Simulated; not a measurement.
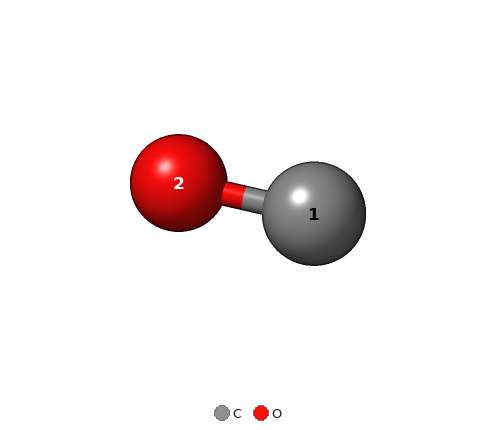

The geometry was computed by an optimisation with PBE0-D4/def2-TZVP. No frequency run is at hand to confirm it as a minimum.

List the bonds and their lengths.

| bond | length (Å) |
| --- | --- |
| C1–O2 | 1.123 |

Time and hardware: the PBE0-D4/def2-TZVP relaxation behind this (2 atoms in its input) took 0.5 s (wall time) on 4 threads of Arm Neoverse V2. The host was shared with other jobs. The program was a development build.
